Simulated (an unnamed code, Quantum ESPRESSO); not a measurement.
# 1T-GeBr2, 1 layer: simulated STM images, part 3 of 4

Wanted: constant-height and constant-current maps of 1T-GeBr2, 1 layer.

Quantum ESPRESSO 7.5; plane-wave DFT, PBEsol, GBRV ultrasoft pseudopotentials; geometry and cross-check by the unnamed code with PAW datasets.

So far. Step 2 (Relaxation with the unnamed code): The relaxation lowers the energy by 1046 meV an atom. Step 4 (Electrostatic potential): The vacuum is flat to 0.1 meV/Å, so its level is well defined. Inside the slab the curve depends on the local part of the pseudopotentials; only the vacuum level has a meaning of its own.

## 6. Image for the window -1 to 0 eV

Level of this step: Tersoff-Hamann image from the integrated local DOS; plane-wave DFT, PBEsol, GBRV ultrasoft pseudopotentials (Quantum ESPRESSO).

plot_num = 10 sums |ψ|² between emin and emax. In the Tersoff-Hamann picture the current is taken as proportional to this sum, best at low bias; filled states show at negative sample bias.

ildos0.in reads:

```
&inputpp
  prefix = 'nscf'
  outdir = './out'
  filplot = 'ildos0.dat'
  plot_num = 10
  emin = -1.0637
  emax = -0.0637
/
```

Launch:

```console
$ OMP_NUM_THREADS=1 mpirun -n 4 pp.x -in ildos0.in > ildos0.out
```

Numbers of over 12 decimals in the logs are rounded to 6 here.

What it wrote:

```text
[banner, memory and clock lines left out]
Program POST-PROC v.7.5 starts

          URL

     ./out/nscf.save/

     IMPORTANT: XC functional enforced from input :
     Exchange-correlation= PBESOL
                           (   1   4  10   8   0   0   0)
     Any further DFT definition will be discarded
     Please, verify this is what you really want

     negative rho (up, down):  5.328E-05 0.000E+00

     Calling punch_plot, plot_num =  10
     Writing data to file  ildos0.dat
     Message from routine chdens:
     namelist plot not found or invalid, exiting
```

Read from the output:

| Quantity | Value |
| --- | --- |
| corrugation, -1 to 0 eV, current set at 2.5 Å | 0.5377 Å |
| corrugation, -1 to 0 eV, current set at 3.5 Å | 0.1724 Å |
| decay constant κ of the states from -1 to 0 eV (the density falls as exp(−2κz)) | 1.215 Å⁻¹ |

Window -1 to 0 eV. Planar mean of the window's density against height over the top atom:

```
height over the top atom (Å)  planar mean of the window's density (e/Å³)
                        1.50                                     0.00239
                        1.70                                     0.00149
                        1.90                                      9.3e-4
                        2.10                                      5.8e-4
                        2.30                                      3.6e-4
                        2.50                                      2.2e-4
                        2.70                                      1.4e-4
                        2.90                                      8.6e-5
                        3.10                                      5.3e-5
                        3.30                                      3.3e-5
                        3.50                                      2.0e-5
                        3.70                                      1.2e-5
                        3.90                                      7.5e-6
                        4.10                                      4.5e-6
                        4.30                                      2.8e-6
                        4.50                                      1.7e-6
                        4.70                                      1.0e-6
                        4.90                                      6.2e-7
```

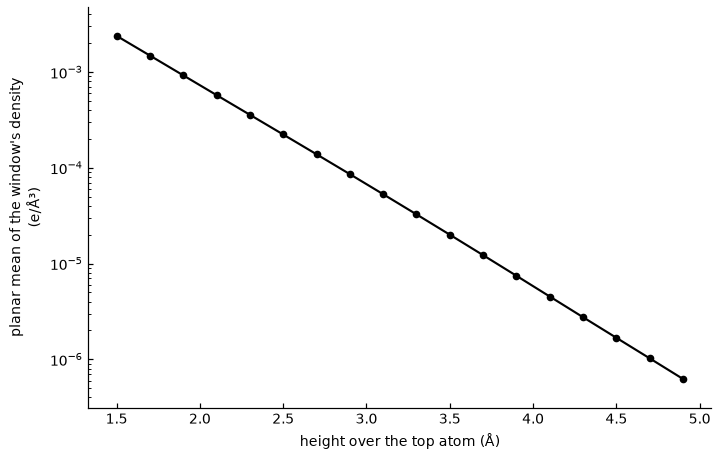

Planar mean of the window's density, plotted against height over the top atom.

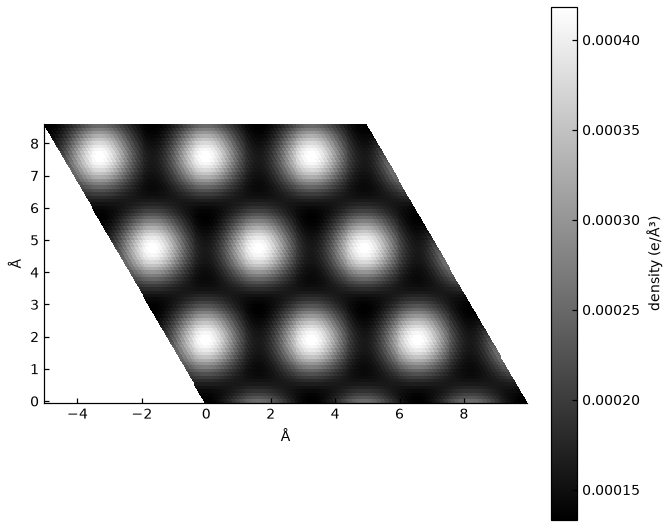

Density over a1 and a2. Window -1 to 0 eV about the Fermi level; constant height, 2.5 Å over the top atom. The cell is repeated, with its origin at the lower left corner.

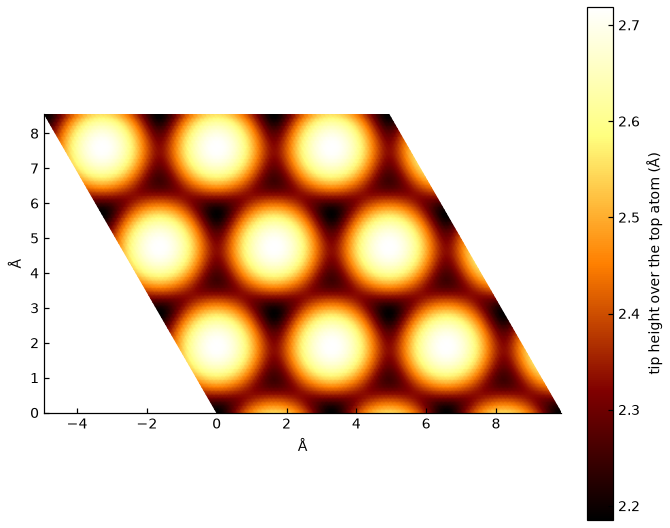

Tip height over the top atom over a1 and a2. Window -1 to 0 eV about the Fermi level; constant current, set by the mean density at 2.5 Å. The cell is repeated, with its origin at the lower left corner.

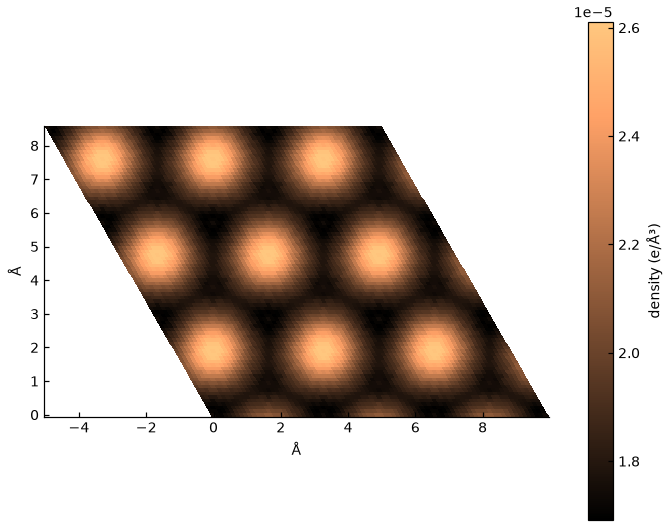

Density over a1 and a2. Window -1 to 0 eV about the Fermi level; constant height, 3.5 Å over the top atom. The cell is repeated, with its origin at the lower left corner.

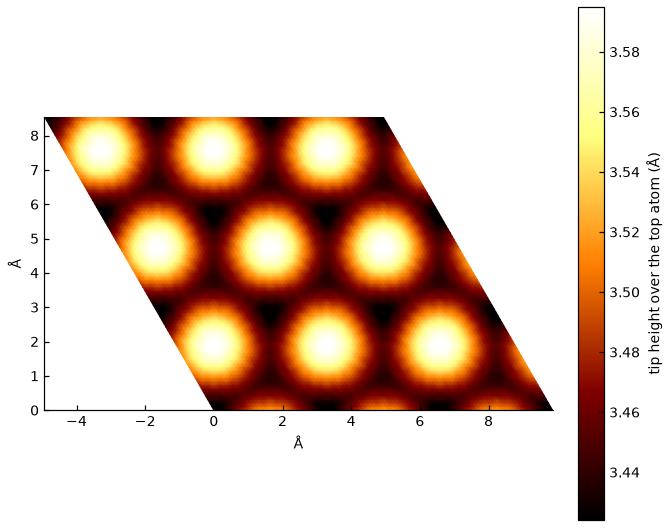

Tip height over the top atom over a1 and a2. Window -1 to 0 eV about the Fermi level; constant current, set by the mean density at 3.5 Å. The cell is repeated, with its origin at the lower left corner.

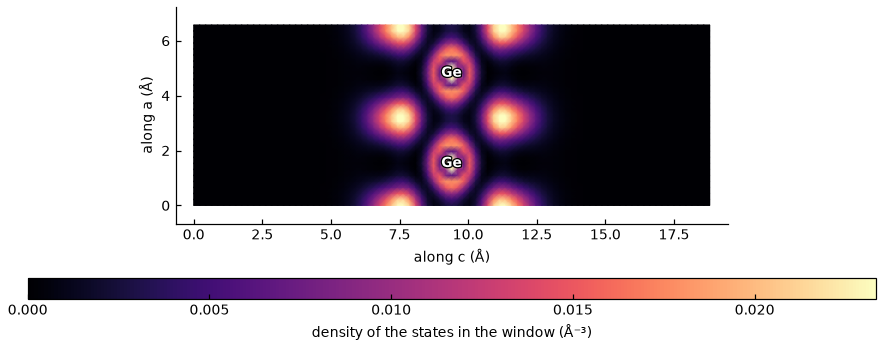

Density of the states in the window in the ca plane at fractional y = 0.000, with atoms of Ge within 0.2 Å of it. The map starts off the cell's origin, so that atoms lie inside it.

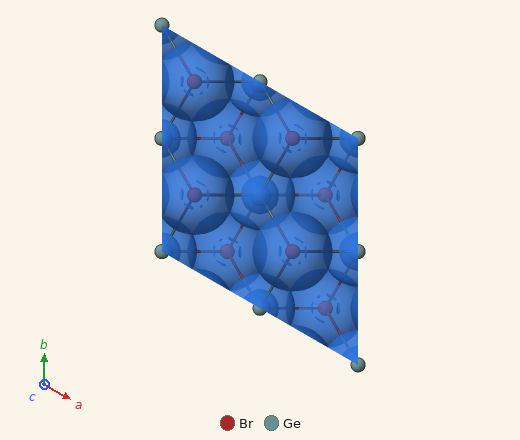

Surface of density of the states in the window = 0.012 Å⁻³, which holds about 70 % of the integral of its size. 2×2×1 cells are drawn.

Shared out to the nearest atoms, the density of the states in the window has 85 % on Br; its largest share on one atom is 42 % (Br3), and it takes 2 of the 3 atoms to pass 80 %.

## 7. Image for the window 0 to 1 eV

ildos1.in reads:

```
&inputpp
  prefix = 'nscf'
  outdir = './out'
  filplot = 'ildos1.dat'
  plot_num = 10
  emin = -0.0637
  emax = 0.9363
/
```

Launch:

```console
$ OMP_NUM_THREADS=1 mpirun -n 4 pp.x -in ildos1.in > ildos1.out
```

This step gave:

```
corrugation, 0 to 1 eV, current set at 2.5 Å                                   : 0.9125 Å
corrugation, 0 to 1 eV, current set at 3.5 Å                                   : 0.6150 Å
decay constant κ of the states from 0 to 1 eV (the density falls as exp(−2κz)) : 1.361 Å⁻¹
```

Window 0 to 1 eV. Table of planar mean of the window's density by height over the top atom:

```
height over the top atom (Å)  planar mean of the window's density (e/Å³)
                        1.50                                     0.00334
                        1.70                                     0.00206
                        1.90                                     0.00124
                        2.10                                      7.4e-4
                        2.30                                      4.4e-4
                        2.50                                      2.6e-4
                        2.70                                      1.5e-4
                        2.90                                      8.8e-5
                        3.10                                      5.1e-5
                        3.30                                      3.0e-5
                        3.50                                      1.7e-5
                        3.70                                      9.9e-6
                        3.90                                      5.7e-6
                        4.10                                      3.3e-6
                        4.30                                      1.9e-6
                        4.50                                      1.1e-6
                        4.70                                      6.5e-7
                        4.90                                      3.8e-7
```

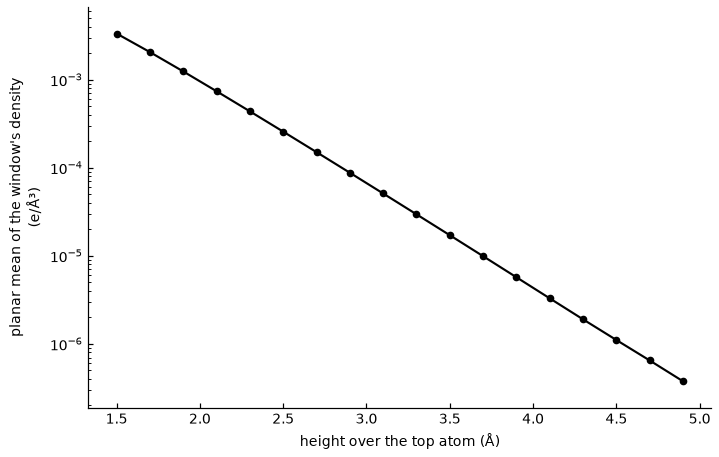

Planar mean of the window's density against height over the top atom.

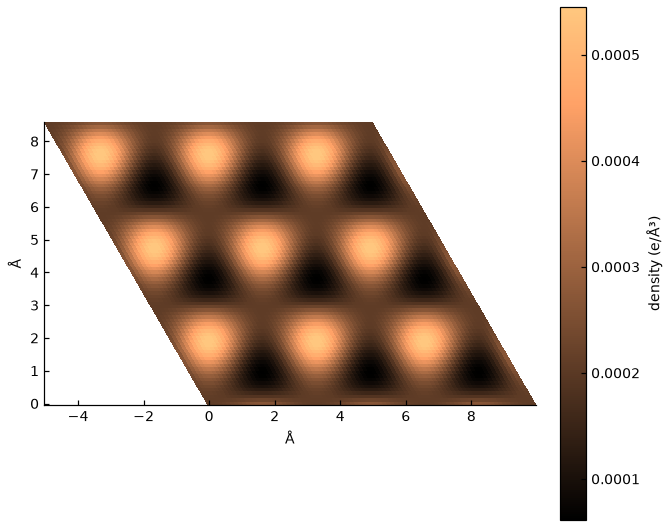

Density over a1 and a2. Window 0 to 1 eV about the Fermi level; constant height, 2.5 Å over the top atom. The cell is repeated, with its origin at the lower left corner.

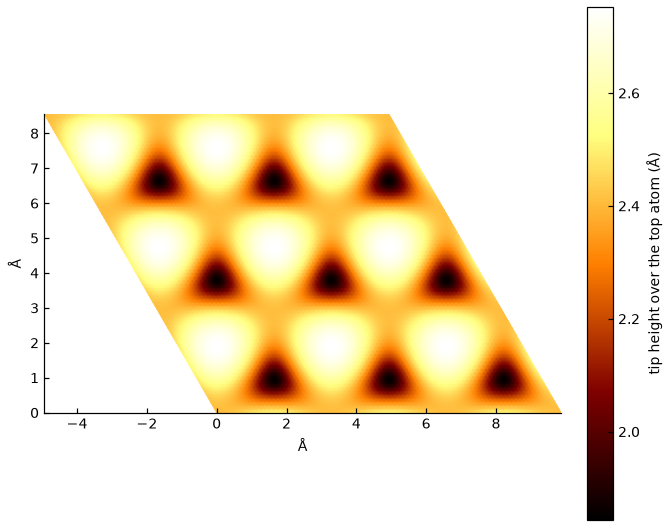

Tip height over the top atom over a1 and a2. Window 0 to 1 eV about the Fermi level; constant current, set by the mean density at 2.5 Å. The cell is repeated, with its origin at the lower left corner.

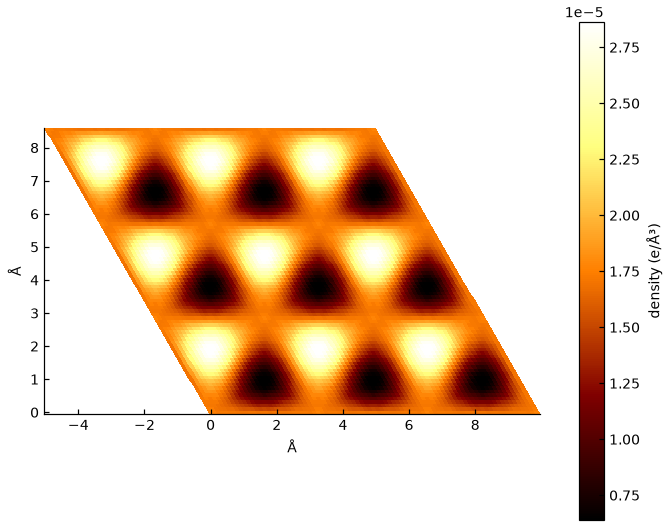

Density over a1 and a2. Window 0 to 1 eV about the Fermi level; constant height, 3.5 Å over the top atom. The cell is repeated, with its origin at the lower left corner.

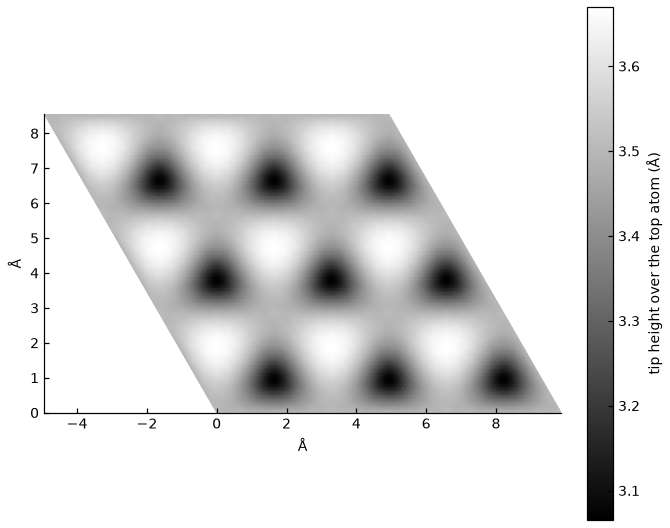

Tip height over the top atom over a1 and a2. Window 0 to 1 eV about the Fermi level; constant current, set by the mean density at 3.5 Å. The cell is repeated, with its origin at the lower left corner.

## 8. Image for the window -0.3 to 0 eV

ildos2.in reads:

```
&inputpp
  prefix = 'nscf'
  outdir = './out'
  filplot = 'ildos2.dat'
  plot_num = 10
  emin = -0.3637
  emax = -0.0637
/
```

Launch:

```console
$ OMP_NUM_THREADS=1 mpirun -n 4 pp.x -in ildos2.in > ildos2.out
```

Window -0.3 to 0 eV. The planar mean of the window's density stays at 0 e/Å³ for height over the top atom from 1.5 to 4.9 Å.

The density is 0 e/Å³ all over the map of a1 and a2.

## 9. Image for the window 0 to 2.2 eV

ildos3.in reads:

```
&inputpp
  prefix = 'nscf'
  outdir = './out'
  filplot = 'ildos3.dat'
  plot_num = 10
  emin = -0.0637
  emax = 2.1363
/
```

Launch:

```console
$ OMP_NUM_THREADS=1 mpirun -n 4 pp.x -in ildos3.in > ildos3.out
```

Read from the output:

- corrugation, 0 to 2.2 eV, current set at 2.5 Å: 0.4523 Å
- corrugation, 0 to 2.2 eV, current set at 3.5 Å: 0.2168 Å
- decay constant κ of the states from 0 to 2.2 eV (the density falls as exp(−2κz)): 1.156 Å⁻¹

Window 0 to 2.2 eV. The planar mean of the window's density by height over the top atom:

```
height over the top atom (Å)  planar mean of the window's density (e/Å³)
                        1.50                                     0.00860
                        1.70                                     0.00555
                        1.90                                     0.00353
                        2.10                                     0.00223
                        2.30                                     0.00141
                        2.50                                      8.9e-4
                        2.70                                      5.6e-4
                        2.90                                      3.5e-4
                        3.10                                      2.2e-4
                        3.30                                      1.4e-4
                        3.50                                      8.8e-5
                        3.70                                      5.5e-5
                        3.90                                      3.5e-5
                        4.10                                      2.2e-5
                        4.30                                      1.4e-5
                        4.50                                      8.9e-6
                        4.70                                      5.7e-6
                        4.90                                      3.7e-6
```

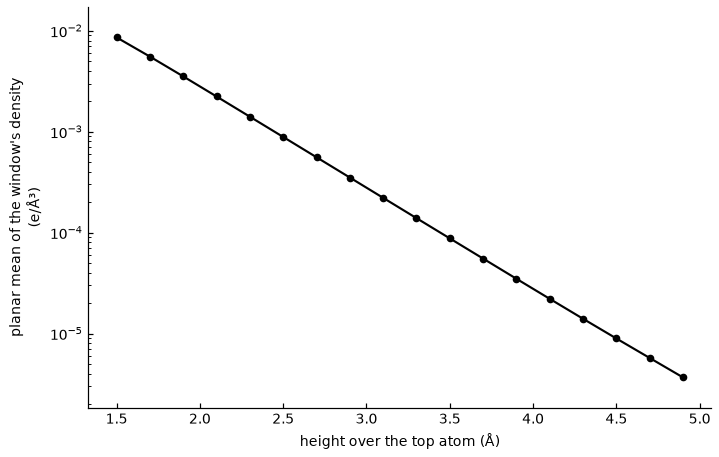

Planar mean of the window's density against height over the top atom.

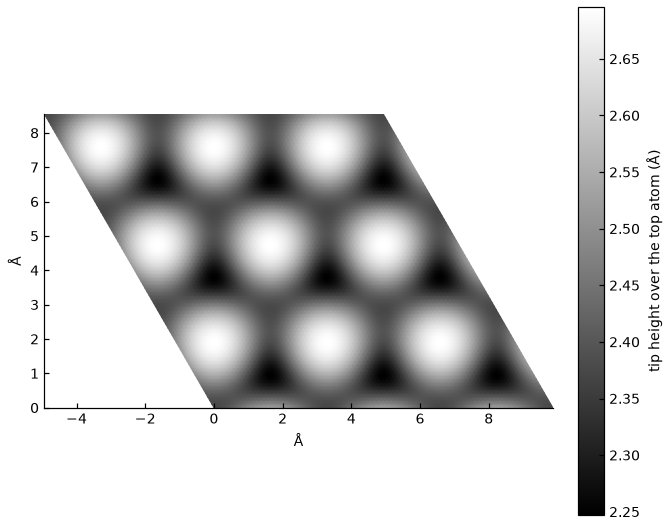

Tip height over the top atom over a1 and a2. Window 0 to 2.2 eV about the Fermi level; constant current, set by the mean density at 2.5 Å. The cell is repeated, with its origin at the lower left corner.

## 10. Cross-check with the unnamed code

As a check, the same structure is run in the unnamed code.

Level of this step: plane-wave DFT, PBE, unnamed-code PAW (unnamed code).

input.yaml reads:

```yaml
crystal:
  lattice:
    - [3.28874, 0.0, 0.0]
    - [-1.64437, 2.8481323864, 0.0]
    - [0.0, 0.0, 18.8030909635]
  atoms:
    - { symbol: Br, position: [0.6666666667, 0.3333333333, 0.3949623235] }
    - { symbol: Ge, position: [0.0, 0.0, 0.5] }
    - { symbol: Br, position: [0.3333333333, 0.6666666667, 0.6050376765] }
kpoints:
  mp_grid: { grid: [24, 24, 1] }
hamiltonian:
  xc: pbe
scf:
  occupations: { method: fermi_dirac, width: 0.05 }
  convergence: { dr2_threshold: 1.0e-08 }
output:
  band_densities:
    - { e_range: [-1.0, 0.0] }
    - { e_range: [0.0, 1.0] }
    - { e_range: [-0.3, 0.0] }
    - { e_range: [0.0, 2.2] }
  write_potential: true
  write_density: true
  volumetric_format: npy
```

Launch:

```console
$ dft run input.yaml --threads 4 --pin off --max-ram 8192MiB --backend cpu --events-out ev --progress --plain --runs-dir out
```

What it wrote:

```text
[...]
Crystal: 3 atoms, lattice volume = 176.124 Å³
Basis set: ecut = 420 eV, 3519 PW (Γ)
Bands: 18, of which v1, the nominal top of the filled ones, is band 14 counted from 1 (13 counted from 0)
Symmetry: 12 space group operations
[...]
k-points: 61 of 576
[...]
SCF iter   1: F=—  HF=-9861.555427 eV  |F-HF|=—  |Δ(HF+E_count)|=         —  Δρ=1.43e-3  dr2=4.84e-3  ethr=1.77e-3  ⟨swp⟩=8.7  Hψ=7197  notcnv=0
[...]
SCF iter   8: F=-9861.557513 eV  HF=-9861.557513 eV  |F-HF|=1.24e-10  |Δ(HF+E_count)|=   1.43e-7  Δρ=1.57e-6  dr2=6.45e-9  ethr=3.57e-11  ⟨swp⟩=4.6  Hψ=4366  notcnv=0
SCF 1 converged in 8 iterations: F = -9861.557513 eV  dr2 = 6.45e-9
[...]
NSCF: frozen V_eff on 17 k-points
[...]
SCF converged after 8 iterations
Free energy (F): -9861.557513 eV
[...]
Internal energy: -9861.557513 eV  (E = F + TS)
E sigma→0 (E₀):  -9861.557513 eV
Entropy (-TS):   -0.000000 eV (-0.000 meV/atom)
Fermi energy:    -0.060108 eV
[...]
--- Band table (eV; the first three rows and the last of 61) ---
  k-point 0: bands = [... 10 lower, -0.9338, -0.9338, -0.8531, -0.8531, 3.1512, 4.4317, 4.5495, 4.5495]
  k-point 1: bands = [... 10 lower, -1.0283, -0.9838, -0.8948, -0.8629, 3.2453, 4.2718, 4.5372, 4.5436]
  k-point 2: bands = [... 10 lower, -1.4425, -1.1067, -0.9115, -0.8634, 3.4518, 3.8283, 4.4966, 4.6200]
  k-point 60: bands = [... 10 lower, -5.3551, -3.7466, -3.7466, -2.2973, 1.1461, 1.1461, 3.3765, 8.4354]
--- Band densities, each state counted as filled ---
  window                                       electrons  max residual (eV)  cut levels
  e_range: [-1, 0]                              0.763889             2.2e-5           0
  e_range: [0, 1]                               0.572917             2.8e-4           0
  e_range: [-0.3, 0]                            0.000000                  -           0
  e_range: [0, 2.2]                             2.253472             2.8e-4           0
```

Wall time 3.5 s (4 threads); peak memory 0.56 GiB.

Numbers from this step:

* free energy: -9861.5575 eV
* Fermi energy: -0.06011 eV
* gap by band count: 1.467 eV
* corrugation, -1 to 0 eV, current set at 2.5 Å: 0.5605 Å
* corrugation, -1 to 0 eV, current set at 3.5 Å: 0.1779 Å
* decay constant κ of the states from -1 to 0 eV (the density falls as exp(−2κz)): 1.239 Å⁻¹
* apparent barrier height (κ/0.512)², -1 to 0 eV: 5.846 eV
* corrugation, 0 to 1 eV, current set at 2.5 Å: 1.035 Å
* corrugation, 0 to 1 eV, current set at 3.5 Å: 0.6470 Å
* decay constant κ of the states from 0 to 1 eV (the density falls as exp(−2κz)): 1.362 Å⁻¹
* apparent barrier height (κ/0.512)², 0 to 1 eV: 7.065 eV
* corrugation, 0 to 2.2 eV, current set at 2.5 Å: 0.4754 Å
* corrugation, 0 to 2.2 eV, current set at 3.5 Å: 0.2223 Å
* decay constant κ of the states from 0 to 2.2 eV (the density falls as exp(−2κz)): 1.135 Å⁻¹

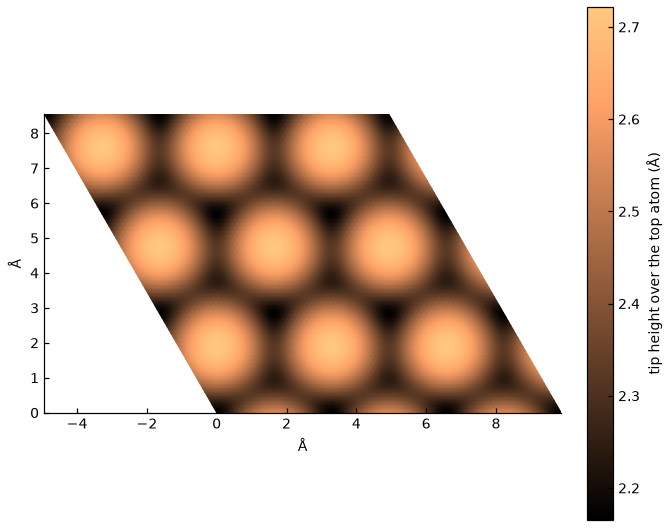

Tip height over the top atom over a1 and a2. Window -1 to 0 eV about the Fermi level; constant current, set by the mean density at 2.5 Å. The cell is repeated, with its origin at the lower left corner.

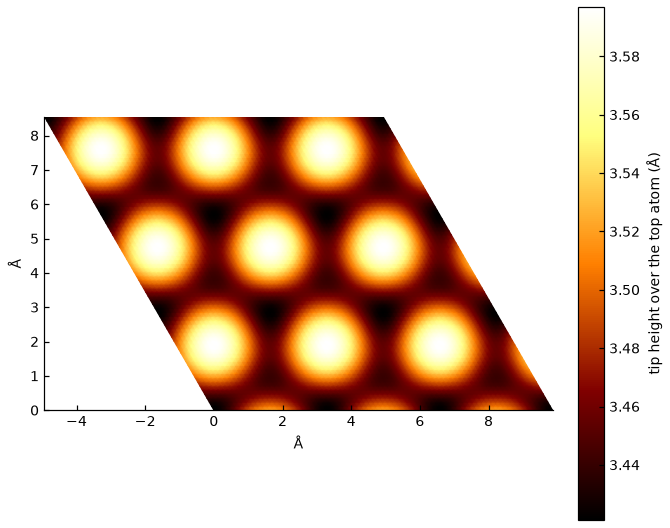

Tip height over the top atom over a1 and a2. Window -1 to 0 eV about the Fermi level; constant current, set by the mean density at 3.5 Å. The cell is repeated, with its origin at the lower left corner.

(Continued in part 4 of 4.)

[Logs are printed without paths, hosts, clocks, repeated set-up lines and the standing remarks that a program may print on its own settings, such as how far it seeks lower states.]

[Hosts, paths, dates, database ids (printed as entryN), source tags and the programs' standing remarks are cut or masked in the printed files.]

[Maps of the electrostatic potential energy from the unnamed code leave out the sawtooth potential of an applied field or a dipole correction, so their vacuum need not be flat; planar profiles and work functions include it.]
